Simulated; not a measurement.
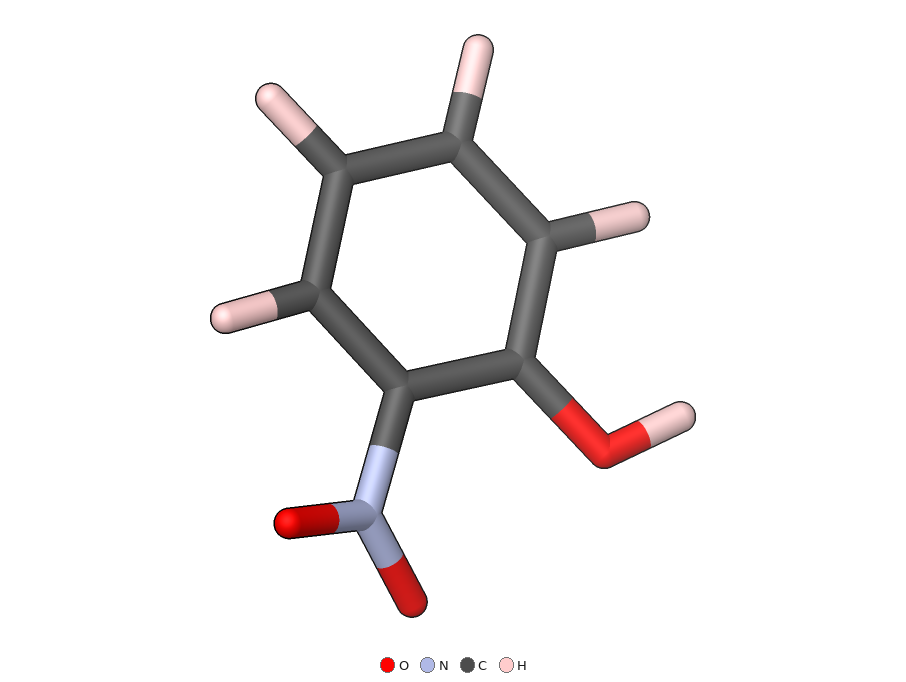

The structure as it stands in the input.

Input file:

```yaml
crystal:
  periodic: [false, false, false]
  atoms:
    - {symbol: O, position_ang: [0.582511, -2.846083, 1.115163]}
    - {symbol: N, position_ang: [1.132935, -1.955823, 0.498584]}
    - {symbol: O, position_ang: [2.277484, -1.984666, 0.108872]}
    - {symbol: C, position_ang: [0.331499, -0.776384, 0.186141]}
    - {symbol: C, position_ang: [-1.038729, -0.954111, 0.069282]}
    - {symbol: C, position_ang: [-1.858430, 0.107855, -0.252916]}
    - {symbol: C, position_ang: [-1.294377, 1.363487, -0.436677]}
    - {symbol: C, position_ang: [0.067516, 1.547604, -0.300639]}
    - {symbol: C, position_ang: [0.913470, 0.483331, 0.008786]}
    - {symbol: O, position_ang: [2.232281, 0.659709, 0.169970]}
    - {symbol: H, position_ang: [-1.435188, -1.946757, 0.236287]}
    - {symbol: H, position_ang: [-2.925433, -0.039819, -0.357466]}
    - {symbol: H, position_ang: [-1.921517, 2.211755, -0.684977]}
    - {symbol: H, position_ang: [0.500245, 2.534777, -0.432804]}
    - {symbol: H, position_ang: [2.435734, 1.595123, 0.072384]}
basis:
  gaussian: {orbitals: def2-SVP}
hamiltonian: {xc: {name: r2SCAN}}
md: {timestep: 1 fs, n_steps: 30, ensemble: nvt_langevin, temperature: 300, initial_velocities: maxwell_boltzmann, friction: 0.01, seed: 718}
```

It was started with:

```sh
dft run in.yaml --threads 2 --pin off --events-out ev --progress --plain --max-ram 32768MiB --backend cpu
```

Output (its end):

```
mean field -13913.50236941 eV, -511.3117811652 hartree, gradient 1.8e-5 eV, S^2 0.000000; 1 other end points of the search recorded, 0 dependent functions left out
the calculation of the forces begins
reference -13913.50237859 eV, -511.3117815024 hartree; 36, 36 occupied and 129, 129 virtual orbitals, 1839 factors
md step    30: t =    30.00 fs  T =   300.4 K  F+E_penalty+E_count = -13913.50236941 eV  E_kin = 0.582512 eV  (56 SCF iters)
Total energy: -13913.50237859 eV, -511.3117815024 hartree
Atom 0 at     0.576850    -2.757476     1.229424 Å, force    -1.169303    -1.099800     0.368007 eV/Å
Atom 1 at     1.085678    -1.951431     0.486474 Å, force     2.469234     0.618944     1.119508 eV/Å
Atom 2 at     2.260533    -2.058628     0.113823 Å, force    -1.141974     0.687126    -0.608149 eV/Å
Atom 3 at     0.306818    -0.721877     0.257305 Å, force     0.658866    -1.039983    -1.098849 eV/Å
Atom 4 at    -1.032760    -0.985656    -0.015198 Å, force     0.311535    -0.277177     0.192721 eV/Å
Atom 5 at    -1.872134     0.030466    -0.383935 Å, force     0.917757     1.440940    -0.443727 eV/Å
Atom 6 at    -1.326675     1.312757    -0.549744 Å, force     0.879717     0.112648     0.522062 eV/Å
Atom 7 at     0.033966     1.576324    -0.270093 Å, force    -0.407719    -0.831583     0.059820 eV/Å
Atom 8 at     0.924861     0.528195     0.090404 Å, force    -0.658994     0.564617     0.030542 eV/Å
Atom 9 at     2.245934     0.649573     0.294574 Å, force     0.131858     0.366203     0.217022 eV/Å
Atom 10 at    -1.307635    -2.032719     0.018988 Å, force    -0.397761    -0.218765     0.196635 eV/Å
Atom 11 at    -2.884489    -0.065297    -0.661644 Å, force    -1.452799    -0.666643    -0.209758 eV/Å
Atom 12 at    -1.971791     2.122688    -0.899610 Å, force     0.058912     0.113975     0.093076 eV/Å
Atom 13 at     0.398259     2.587866    -0.326527 Å, force     0.324657     0.606192    -0.188096 eV/Å
Atom 14 at     2.540388     1.573043     0.422995 Å, force    -0.523987    -0.376695    -0.250815 eV/Å
Dipole moment:    -0.401704     1.064735    -0.221703 e Å
```

The calculation finished and met its thresholds.

Cost: the run behind this (15 atoms in its input) needed 6.4 min of wall time on 2 threads of AMD EPYC 7R13. The host was shared with other jobs. The program was a development build.
